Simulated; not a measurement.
## Electronic structure of H6N2Si···H2O in real space

```csv
atom,x (Å),y (Å),z (Å)
Si,1.1029,-0.3912,0.2043
O,-2.2198,0.1452,-0.4718
H,1.1497,-1.5567,-0.7266
H,2.4511,-0.2422,0.8227
N,0.0016,-0.4485,1.4960
H,-1.3582,0.4851,-0.7768
N,0.5933,0.9044,-0.8381
H,-2.5619,-0.3810,-1.1968
H,0.2679,-0.7517,2.4157
H,-0.9901,-0.5119,1.3123
H,0.9531,0.9074,-1.7818
H,0.6104,1.8412,-0.4593
```

The product side of a reaction path; geometry: PBE0-D4/def2-TZVP.

Theory: RKS PBE0-D4/def2-TZVPP.

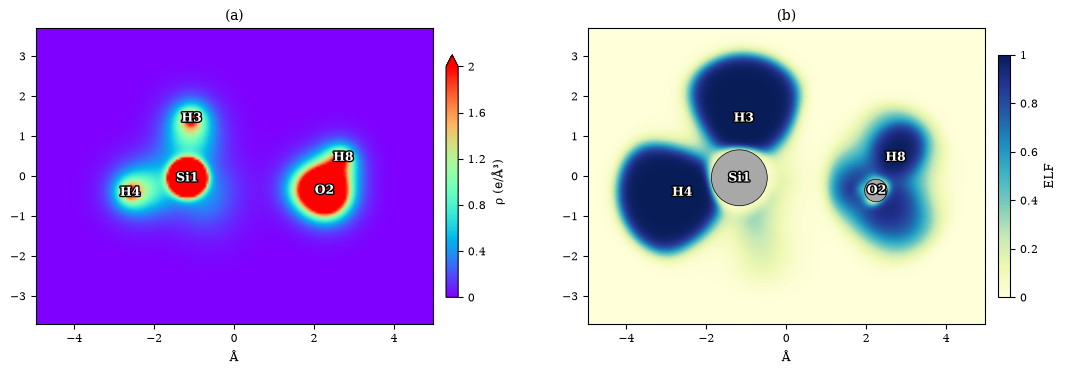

Figure 1. (a) electron density; (b) ELF on the plane of atoms H3, Si1 and H4. Grey discs cover the atomic cores in the ELF map.

> Interpret the plot.

The plane passes through Si, O and H nuclei. O–H (0.96 Å): ρ at the midpoint is about 3.8 e/Å³; the ELF climbs to about 1 towards the hydrogen, as it does in any bond to H; an ordinary covalent bond to hydrogen. Si–H (1.49 Å): ρ is about 0.81 e/Å³ halfway; the ELF climbs to about 1 towards the hydrogen. The ELF also peaks beside O2, away from the bonds: lone-pair regions.

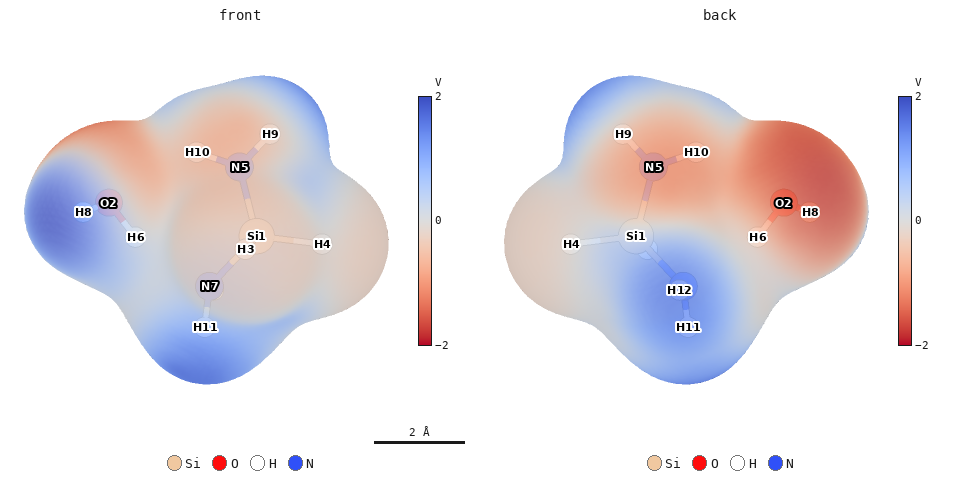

Figure 2. The molecular electrostatic potential painted on the density surface at 0.001 e/bohr³, seen from the front and from behind; red is negative and blue positive.

> Describe the electrostatic potential map.

The most negative region (about −1.6 V, or −37 kcal/mol for a unit charge) lies over O2, the most positive (about +1.6 V, or +37 kcal/mol for a unit charge) over H8 and H11. O2 is a likely acceptor of a hydrogen bond.

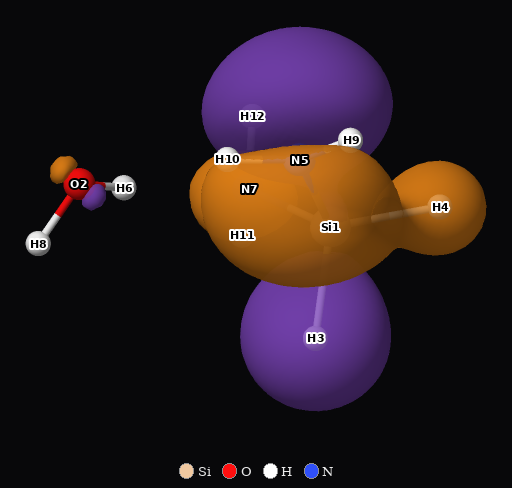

Figure 3. The HOMO at ±0.08 Å⁻³ᐟ² (orange and purple are the two phases), seen from one side.

> What is the character of this orbital?

It lies mainly on N5 (about 60 %), Si1 (about 15 %) and H3 (about 10 %). Its energy is −7.28 eV.

Cost: the PBE0-D4/def2-TZVPP run behind this (12 atoms in its input) needed 2.7 s of wall time on 4 threads of Arm Neoverse V1. The command was `dft run in.yaml --threads 4 --pin off --events-out ev --progress --plain --max-ram 9574MiB`. The host was shared with other jobs. The program was a development build.
